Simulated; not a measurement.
## Atomic calculation for N⁵⁺

System: N⁵⁺ (Z = 7, 2 electrons) in the configuration 1s2. The nucleus has an rms radius of 2.8243 fm.
Method: Dirac Kohn-Sham, exchange-only LDA, spin-unpolarised, spherical densities, finite nucleus (the in-house radial solver).

**Input**
```
Z 7
configuration [He] 2s0 2p0
relativity Dirac
functional lda,
spin unpolarised
j_filling energy
nucleus finite rms 2.8243 fm
c 137.035999084
```

Energies in input and log are in hartree, lengths in bohr (the nuclear radius in fm).

**Log**
```
1s1/2   1   2.0000         -18.55919678
2s1/2   1   0.0000          -3.74496683
2p1/2   1   0.0000          -3.45502841
2p3/2   1   0.0000          -3.45308004
Etot -44.179699400875464
Ekin 44.23508266026144
Encl -93.11665753232472
Eh 8.241021015909332
Exc -3.53914554472151
err 4.260656036673431e-12
it 13
```

**Orbitals**

```csv
orbital,occupation,energy (eV),⟨r⟩ (bohr),outer maximum (bohr)
1s,2,−505.021,0.2285,0.149
2s,0,−101.906,1.014,0.862
2p1/2,0,−94.016,0.8979,0.706
2p3/2,0,−93.963,0.8986,0.706
```

**Slater integrals of the outer shells (hartree)**

```tsv
integral	value
F0(1s1/2,1s1/2)	4.1205
F0(1s1/2,2s1/2)	1.2492
G0(1s1/2,2s1/2)	0.1192
F0(2s1/2,2s1/2)	0.8909
```

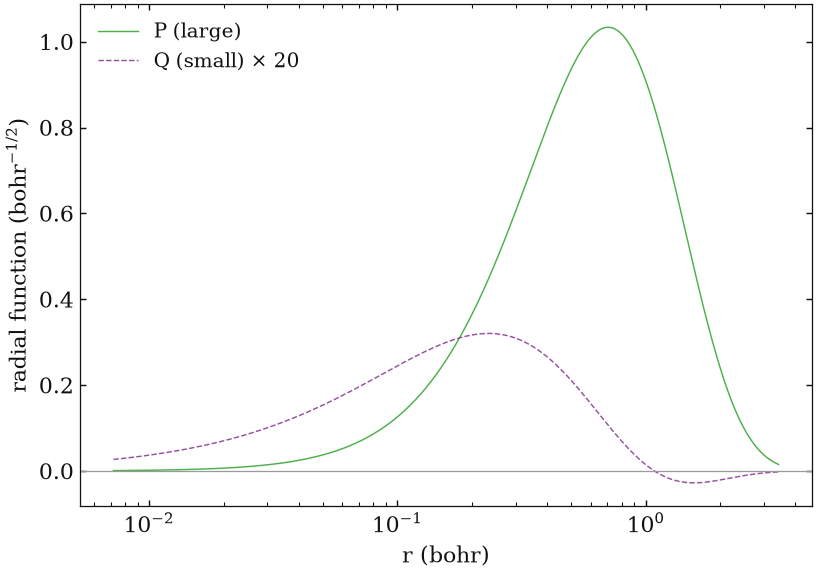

**Figure 1.** The large and small radial components of the 2p1/2 spinor. The spinor has κ = 1: the large component has l = 1 and 0 radial nodes, the small one has l = 0. The small component carries 0.011 % of the norm; ⟨r⟩ = 0.898 bohr and the eigenvalue is −94.0 eV.

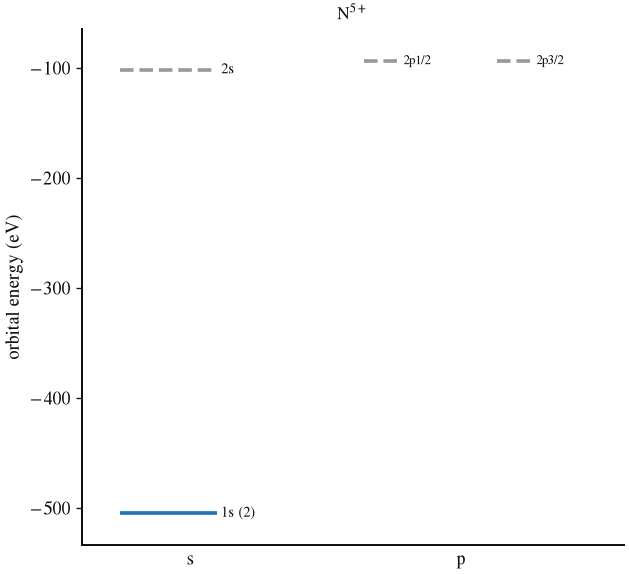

**Figure 2.** The outer levels are drawn (occupations in brackets, the lower j at the left of each column, empty levels dashed). The highest occupied level is 1s at −505.0 eV. The lowest empty level drawn is 2s at −101.9 eV. Spin-orbit splittings: 2p 0.0530 eV.

**Results in brief**

| quantity | value |
| --- | --- |
| outcome | converged |
| total energy | −44.179699 hartree |
| kinetic energy | 44.235083 hartree |
| electron–nucleus energy | −93.116658 hartree |
| Hartree energy | 8.241021 hartree |
| exchange–correlation energy | −3.539146 hartree |
| radius at density 0.001 e/bohr³ | 0.94 bohr |
| SCF iterations | 13 |
| hardware | 1 CPU thread, shared host |

**Notes**

The nucleus was changed on purpose (rms radius × 1.104), so it needn't be that of the element.

Timing: the run behind this took 0.02 s (wall time) on one thread (processor not recorded).
